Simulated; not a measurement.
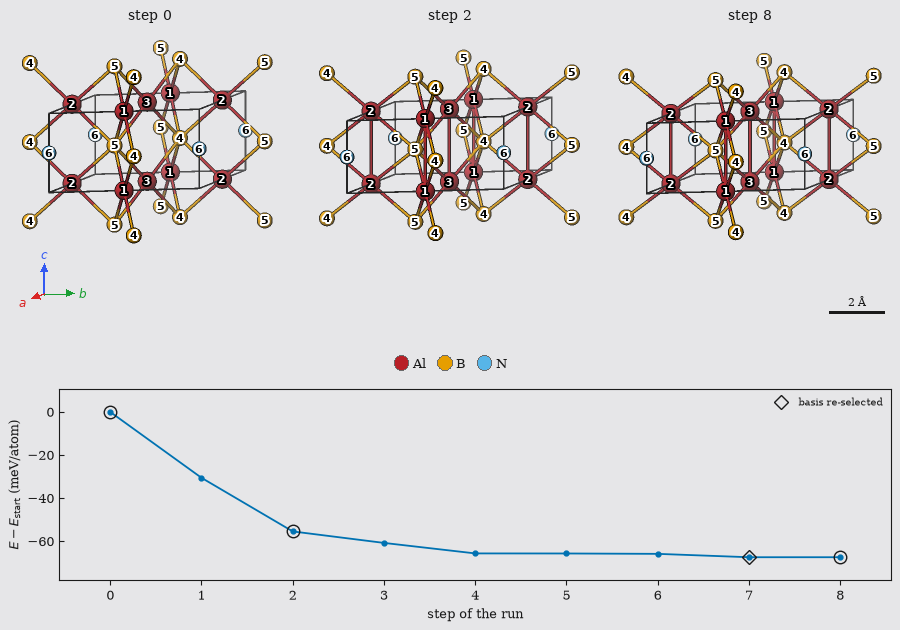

Frames of a relaxation of a crystal of Al3B2N (a generated structure, set up in P6/mmm), marked on the history of the run. Style: ball-and-stick. Shown: the cell of the calculation, slightly off an axis.

Theory: DFT PBE, scalar-relativistic, plane waves, PAW.

Input file:
```yaml
crystal:
  lattice:
    - [5.6627117533, 0.0, 0.0]
    - [-2.8313558767, 4.9040522327, 0.0]
    - [0.0, 0.0, 2.9348236271]
  atoms:
    - { symbol: Al, position: [0.0, 0.5, 0.0] }
    - { symbol: Al, position: [0.5, 0.0, 0.0] }
    - { symbol: Al, position: [0.5, 0.5, 0.0] }
    - { symbol: B, position: [0.3333333333, 0.6666666667, 0.5] }
    - { symbol: B, position: [0.6666666667, 0.3333333333, 0.5] }
    - { symbol: "N", position: [0.0, 0.0, 0.5], spin: 2.05 }
basis:
  ecutwfc: 420
kpoints:
  mp_grid: { grid: [12, 12, 12] }
hamiltonian:
  xc: pbe
scf:
  occupations: { method: gaussian, width: 0.1 }
output:
  forces: true
  stress: true
  eigenvalues: true
  populations: true
magnetization:
  spin_polarized: true
relax:
  adjacent_minimum: "off"
  f_tol: 0.01
  max_steps: 80
  cell: { stress_tol: 0.05 }
```

Command:
```bash
dft run input.yaml --threads 1 --pin off --max-ram 2560MiB --backend cpu --events-out ev --progress --plain --runs-dir out
```

Q: Describe the path.

A: The run was cut off at its time limit before the relaxation converged, so the last structure is only a point on the way. Over 7 accepted moves (8 points after the start) the energy falls by 67.4 meV per atom. All forces vanish by symmetry, so only the cell relaxes. The pressure goes from −0.59 to −0.01 GPa. At 1 point the geometry stayed and the basis and grid were re-selected for the new cell (energy shift of 1.6 meV per atom at most each time). No atom moves by more than 0.005 Å relative to the cell. Cell: a = b 5.663 → 5.962 Å (+5.3 %), c 2.935 → 2.609 Å (−11.1 %). Volume −1.5 %. Near-neighbour distances that change, for instance: Al1–Al1 2.935 → 2.609 Å, Al1–B4 2.197 → 2.160 Å. Bond angles that change, for instance: B4–Al1–B4 83.8° → 74.3°, Al1–B4–Al1 83.8° → 74.3°, B4–Al1–B5 96.2° → 105.7°. The space group stays P6/mmm (No. 191). The run took 6.9 min on 1 thread of Arm Neoverse V2 (shared host), peak memory 0.98 GiB. Energy changes below include the shifts from bases selected anew. From step 0 to 2: volume −0.3 %, energy −55.4 meV per atom. From step 2 to 8: volume −1.1 %, energy −12.0 meV per atom.
